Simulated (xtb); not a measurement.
# CrF4 (SMILES [F][Cr]([F])([F])[F]): GFN0-xTB

Aim: the energy change on altering one bond length of CrF4 at GFN0-xTB, from 2 runs. 

The calculation is run with xtb 6.7.1.

4 further runs of the same task are left out: 4 set aside as unsound or not needed.

## (1) The system as given

CrF4: 5 atoms, total charge 0, spin state triplet. SMILES: `[F][Cr]([F])([F])[F]`. The shape comes from GFN2-xTB, which is rough for such elements, and wasn't checked as a minimum.

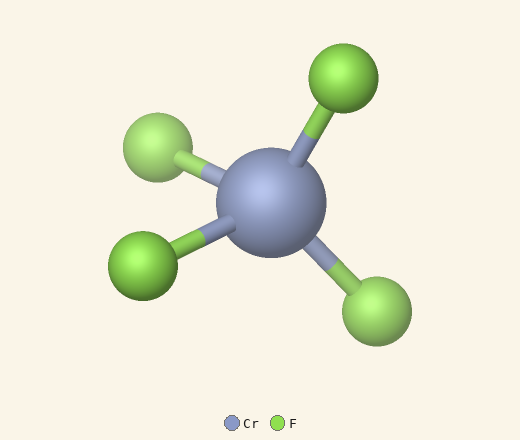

Viewed from a chosen angle; chromium light blue, fluorine green.

## (2) Energy and gradient at GFN0-xTB

Contents of coord:

```
$coord
      0.235856717615      0.000151178090      0.097623251598  cr
      0.108583663121     -0.030122234427      3.351939508077  f
      3.245585721784      0.021410596992     -1.028748004985  f
     -1.803573510604      2.342655682176     -1.188807807741  f
     -1.786452591915     -2.334095222832     -1.232006946950  f
$end
```

On the command line:

```sh
xtb coord -u 2 --grad --gfn0 | tee coord.out
```

The program printed:

```text
* xtb version 6.7.1
[...]
[WARNING] Please study the warnings concerning your input carefully
-1- prog_main_parseArguments: The use of '--gfn0' is discouraged, please use '--gfn 0' next time
########################################################################
[...]
          :  # basis functions                  26          :
[...]
          :  # electrons                        34          :
[...]
 Zeroth order Hamiltonian       ...        0 min,  0.000 sec ( 14.778%)
[...]
         ::                     SUMMARY                     ::
         :::::::::::::::::::::::::::::::::::::::::::::::::::::
         :: total energy             -17.965176945982 Eh    ::
         :: gradient norm              0.023222319661 Eh/a0 ::
         :: HOMO-LUMO gap              1.399366989027 eV    ::
         ::.................................................::
         :: H0 energy                -17.840772872194 Eh    ::
         :: repulsion energy           0.043933363331 Eh    ::
         :: electrostat energy        -0.167372573457 Eh    ::
         :: -> Gsolv                   0.000000000000 Eh    ::
         ::    -> Gsasa                0.000000000000 Eh    ::
         ::    -> Gshift               0.000000000000 Eh    ::
         :: dispersion energy         -0.000964863662 Eh    ::
         :: short-range corr.          0.000000000000 Eh    ::
         :: add. restraining           0.000000000000 Eh    ::
         :: total charge               0.000000000000 e     ::
         :::::::::::::::::::::::::::::::::::::::::::::::::::::
[...]
        18        1.0000           -0.3059372              -8.3250 (HOMO)
        19                         -0.2545114              -6.9256 (LUMO)
[...]
     #   Z          covCN         q      C6AA      α(0)
     1  24 cr       2.700     1.216   229.300    36.099
     2   9 f        0.676    -0.311    12.513     4.077
     3   9 f        0.677    -0.317    12.580     4.088
     4   9 f        0.674    -0.294    12.319     4.045
     5   9 f        0.674    -0.294    12.318     4.045
[...]
     #   Z sym  total        # sym  WBO       # sym  WBO       # sym  WBO
 ---------------------------------------------------------------------------
     1  24 cr   3.739 --     3 f    1.033     2 f    0.986     4 f    0.861
                             5 f    0.860
     2   9 f    1.025 --     1 cr   0.986
     3   9 f    1.074 --     1 cr   1.033
     4   9 f    0.894 --     1 cr   0.861
     5   9 f    0.893 --     1 cr   0.860
 ---------------------------------------------------------------------------
[...]
          | TOTAL ENERGY              -17.965176945982 Eh   |
          | GRADIENT NORM               0.023222319661 Eh/α |
          | HOMO-LUMO GAP               1.399366989027 eV   |
           -------------------------------------------------
[...]
```

Standard error:

```text
normal termination of xtb
```

It took 0.085 s on 1 thread of AMD EPYC, shared host.

## (3) The distorted shape, same level

Contents of struc.xyz:

```xyz
5
CrF4
Cr     0.134911     0.002483    -0.206630
F      0.057460    -0.015940     1.773770
F      1.727591     0.013733    -0.802680
F     -0.944309     1.242083    -0.887380
F     -0.935249    -1.232747    -0.910240
```

On the command line:

```sh
xtb struc.xyz --json --grad --gfn 0 -u 2 > xtb.out
```

The program printed:

```text
* xtb version 6.7.1
[...]
          :  # basis functions                  26          :
[...]
          :  # electrons                        34          :
[...]
 Zeroth order Hamiltonian       ...        0 min,  0.000 sec ( 12.524%)
[...]
         ::                     SUMMARY                     ::
         :::::::::::::::::::::::::::::::::::::::::::::::::::::
         :: total energy             -17.950413983537 Eh    ::
         :: gradient norm              0.052668530819 Eh/a0 ::
         :: HOMO-LUMO gap              0.983162633122 eV    ::
         ::.................................................::
         :: H0 energy                -17.821305308348 Eh    ::
         :: repulsion energy           0.032930282896 Eh    ::
         :: electrostat energy        -0.161087996137 Eh    ::
         :: -> Gsolv                   0.000000000000 Eh    ::
         ::    -> Gsasa                0.000000000000 Eh    ::
         ::    -> Gshift               0.000000000000 Eh    ::
         :: dispersion energy         -0.000950961947 Eh    ::
         :: short-range corr.          0.000000000000 Eh    ::
         :: add. restraining           0.000000000000 Eh    ::
         :: total charge               0.000000000000 e     ::
         :::::::::::::::::::::::::::::::::::::::::::::::::::::
[...]
        18        1.0000           -0.3105964              -8.4518 (HOMO)
        19                         -0.2744659              -7.4686 (LUMO)
[...]
     #   Z          covCN         q      C6AA      α(0)
     1  24 Cr       2.660     1.164   230.593    36.200
     2   9 F        0.637    -0.277    12.135     4.016
     3   9 F        0.677    -0.311    12.508     4.076
     4   9 F        0.674    -0.288    12.254     4.034
     5   9 F        0.674    -0.288    12.253     4.034
[...]
     #   Z sym  total        # sym  WBO       # sym  WBO       # sym  WBO
 ---------------------------------------------------------------------------
     1  24 Cr   3.508 --     3 F    1.090     4 F    0.892     5 F    0.891
                             2 F    0.635
     2   9 F    0.654 --     1 Cr   0.635
     3   9 F    1.126 --     1 Cr   1.090
     4   9 F    0.921 --     1 Cr   0.892
     5   9 F    0.920 --     1 Cr   0.891
 ---------------------------------------------------------------------------
[...]
          | TOTAL ENERGY              -17.950413983537 Eh   |
          | GRADIENT NORM               0.052668530819 Eh/α |
          | HOMO-LUMO GAP               0.983162633122 eV   |
           -------------------------------------------------
[...]
```

Standard error:

```text
normal termination of xtb
```

It took 0.093 s on 1 thread of AMD EPYC, shared host.

## (4) Results

At GFN0-xTB:

```
                                                          quantity         value
                                         first shape: total energy  -17.96518 Eh
                                        first shape: dipole moment        3.03 D
                          first shape: HOMO energy (partly filled)      -8.32 eV
                                          first shape: LUMO energy      -6.93 eV
                                    first shape: dispersion energy  -2.53 kJ/mol
                             first shape: largest force on an atom    0.672 eV/Å
                       first shape: mean polarisability (D4 model)    52.4 bohr³
                                     distorted shape: total energy  -17.95041 Eh
                                    distorted shape: dipole moment        3.15 D
                      distorted shape: HOMO energy (partly filled)      -8.45 eV
                                      distorted shape: LUMO energy      -7.47 eV
                                distorted shape: dispersion energy  -2.50 kJ/mol
                         distorted shape: largest force on an atom    2.075 eV/Å
                   distorted shape: mean polarisability (D4 model)    52.4 bohr³
energy change with the Cr1–F2 bond stretched from 1.724 to 1.982 Å      0.402 eV
```

What this shows: With the Cr1–F2 bond stretched from 1.724 to 1.982 Å the energy rises by 0.40 eV (38.8 kJ/mol). The first shape isn't relaxed at this level, so the change isn't measured from a minimum. The largest force (first shape) is 0.67 eV/Å: the shape isn't a stationary point for this species at this level.
